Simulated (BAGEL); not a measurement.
# CH2BN (SMILES BC#N) at HF/3-21G (density fitting with qzvpp-jkfit)

Aim: the vertical ionisation energy of CH2BN at HF/3-21G (density fitting with qzvpp-jkfit), from 2 runs. 

Program for the calculation: BAGEL 1.2.2.

1 further run of the same task is left out (set aside as unsound or not needed).

## 1. The system as given

The species is CH2BN (5 atoms), meant as a singlet with charge 0. As SMILES, `BC#N`. The shape is that of a PBE0-D4/def2-TZVP optimisation.

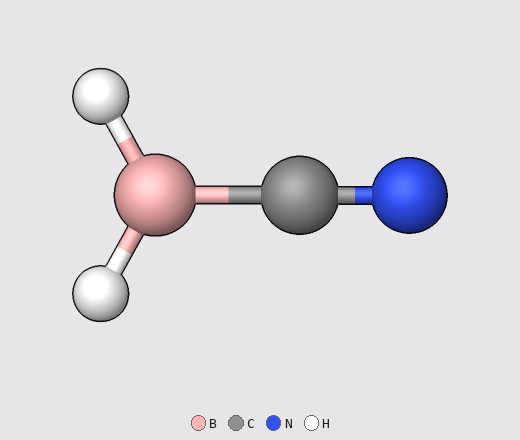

Viewed from a chosen angle; boron pink, carbon grey, nitrogen blue, hydrogen white.

## 2. The energy at HF/3-21G (density fitting with qzvpp-jkfit)

calc.json reads:

```json
{ "bagel": [

{
  "title": "molecule",
  "basis": "3-21g",
  "df_basis": "qzvpp-jkfit",
  "angstrom": "true",
  "geometry": [
    { "atom": "B", "xyz": [   -0.219200,    0.441300,   -0.341900 ] },
    { "atom": "C", "xyz": [    0.352700,   -0.696700,    0.490700 ] },
    { "atom": "N", "xyz": [    0.786500,   -1.559600,    1.122200 ] },
    { "atom": "H", "xyz": [   -0.744300,    0.187400,   -1.377600 ] },
    { "atom": "H", "xyz": [   -0.125900,    1.554000,    0.065300 ] }
  ]
},
{
  "title": "hf"
},
{
  "title": "print",
  "file": "orbitals.molden",
  "orbitals": "true"
}

]}
```

The run is started by

```sh
$ BAGEL_NUM_THREADS=1 BAGEL calc.json > calc.out
```

Log:

```text
* using 1 threads per process

  ===============================================================
  ===============================================================

  *** Geometry ***

  { "atom" : "B", "xyz" : [     -0.414228,      0.833936,     -0.646097 ] },
  { "atom" : "C", "xyz" : [      0.666506,     -1.316572,      0.927289 ] },
  { "atom" : "N", "xyz" : [      1.486270,     -2.947217,      2.120651 ] },
  { "atom" : "H", "xyz" : [     -1.406523,      0.354135,     -2.603287 ] },
  { "atom" : "H", "xyz" : [     -0.237917,      2.936634,      0.123399 ] },

  Number of auxiliary basis functions:      263

  Since a DF basis is specified, we compute 2- and 3-index integrals:
    o Being stored without compression. Storage requirement is 0.002 GB

  Number of basis functions:       31
  Number of electrons      :       20

    * METHOD: MOLECULE                             0.04

  *** RHF ***

  === Nuclear Repulsion ===
    46.2072323494

      * DIIS with orbital gradients will be used.

  === RHF iteration (3-21g) ===
      0       -117.37170018          0.03628217           0.00
      1       -117.41238416          0.03289803           0.00
      2       -117.47867975          0.00331023           0.00
      3       -117.48018593          0.00079357           0.00
      4       -117.48028752          0.00030020           0.00
      5       -117.48031393          0.00013360           0.00
      6       -117.48032028          0.00006074           0.00
      7       -117.48032179          0.00000784           0.00
      8       -117.48032180          0.00000456           0.00
      9       -117.48032180          0.00000066           0.00
     10       -117.48032180          0.00000017           0.00
     11       -117.48032180          0.00000005           0.00
     12       -117.48032180          0.00000001           0.00
     13       -117.48032180          0.00000001           0.00
    * SCF iteration converged.

    * Permanent dipole moment:
           (    0.404066,    -0.804048,     0.588286) a.u.

    * METHOD: HF                                   0.09

    * METHOD: PRINT                                0.00

  ===============================================================
```

It took 0.3 s on 1 thread of Arm Neoverse V1, shared host.

## 3. The doublet cation

input.json reads:

```json
{ "bagel" : [

{
  "title" : "molecule",
  "basis" : "3-21g",
  "df_basis" : "qzvpp-jkfit",
  "angstrom" : true,
  "geometry" : [
    { "atom" : "B", "xyz" : [   -0.219200,    0.441300,   -0.341900 ] },
    { "atom" : "C", "xyz" : [    0.352700,   -0.696700,    0.490700 ] },
    { "atom" : "N", "xyz" : [    0.786500,   -1.559600,    1.122200 ] },
    { "atom" : "H", "xyz" : [   -0.744300,    0.187400,   -1.377600 ] },
    { "atom" : "H", "xyz" : [   -0.125900,    1.554000,    0.065300 ] }
  ]
},
{ "title" : "uhf", "charge" : 1, "nopen" : 1 },
{ "title" : "print", "file" : "orbitals.molden", "orbitals" : true }

]}
```

The run is started by

```sh
$ BAGEL_NUM_THREADS=1 BAGEL input.json > input.out
```

Log:

```text
* using 1 threads per process

  ===============================================================
  ===============================================================

  *** Geometry ***

  { "atom" : "B", "xyz" : [     -0.414228,      0.833936,     -0.646097 ] },
  { "atom" : "C", "xyz" : [      0.666506,     -1.316572,      0.927289 ] },
  { "atom" : "N", "xyz" : [      1.486270,     -2.947217,      2.120651 ] },
  { "atom" : "H", "xyz" : [     -1.406523,      0.354135,     -2.603287 ] },
  { "atom" : "H", "xyz" : [     -0.237917,      2.936634,      0.123399 ] },

  Number of auxiliary basis functions:      263

  Since a DF basis is specified, we compute 2- and 3-index integrals:
    o Being stored without compression. Storage requirement is 0.002 GB

  Number of basis functions:       31
  Number of electrons      :       20

    * METHOD: MOLECULE                             0.04

  *** Open-shell HF ***

  === Nuclear Repulsion ===
    46.2072323494

      * DIIS with orbital gradients will be used.

  === UHF iteration (3-21g) ===
      0       -116.87074604          0.07573054           0.01
      1       -116.94043346          0.06971741           0.01
      2       -116.95924868          0.06701373           0.01
      3       -117.03552994          0.00682824           0.01
      4       -117.04268490          0.00570903           0.01
      5       -117.04651872          0.00442182           0.01
      6       -117.05247237          0.00212888           0.01
      7       -117.05298972          0.00137080           0.01
      8       -117.05346622          0.00055279           0.01
      9       -117.05354816          0.00033548           0.01
     10       -117.05361082          0.00010640           0.01
     11       -117.05364929          0.00003470           0.01
     12       -117.05366522          0.00001859           0.01
     13       -117.05367770          0.00001763           0.01
     14       -117.05368400          0.00001620           0.01
     15       -117.05368467          0.00001746           0.01
     16       -117.05369487          0.00001727           0.01
     17       -117.05371138          0.00001599           0.01
     18       -117.05374480          0.00000946           0.01
     19       -117.05374479          0.00000290           0.01
     20       -117.05374495          0.00000139           0.01
     21       -117.05374502          0.00000096           0.01
     22       -117.05374501          0.00000046           0.01
     23       -117.05374502          0.00000027           0.01
     24       -117.05374502          0.00000022           0.01
     25       -117.05374502          0.00000022           0.01
     26       -117.05374502          0.00000022           0.01
     27       -117.05374502          0.00000024           0.01
     28       -117.05374502          0.00000023           0.01
     29       -117.05374502          0.00000020           0.01
     30       -117.05374503          0.00000010           0.01
     31       -117.05374503          0.00000005           0.01
     32       -117.05374503          0.00000002           0.01
     33       -117.05374503          0.00000001           0.01
     34       -117.05374503          0.00000001           0.01
    * SCF iteration converged.

    * S^2 (UHF) is 0.7937

    * Permanent dipole moment:
           (    0.327441,    -0.651250,     0.476779) a.u.

    * METHOD: UHF                                  0.25

    * METHOD: PRINT                                0.00

  ===============================================================
```

It took 0.46 s on 1 thread of Arm Neoverse V1, shared host.

## 4. Summary of results

Level: HF/3-21G (density fitting with qzvpp-jkfit).

| quantity | value |
| --- | --- |
| singlet CH2BN: total energy | -117.48032 Eh |
| singlet CH2BN: dipole moment | 2.73 D |
| singlet CH2BN: HOMO energy | -12.80 eV |
| singlet CH2BN: LUMO energy | 0.73 eV |
| singlet CH2BN: HOMO–LUMO gap | 13.52 eV |
| doublet cation: total energy | -117.05375 Eh |
| doublet cation: ⟨S²⟩ | 0.794 |
| vertical ionisation energy (to the doublet cation) | 11.608 eV |

The vertical ionisation energy comes to 11.61 eV (1120 kJ/mol). The negative HOMO energy of the first species, 12.80 eV, lies 1.19 eV above that difference.
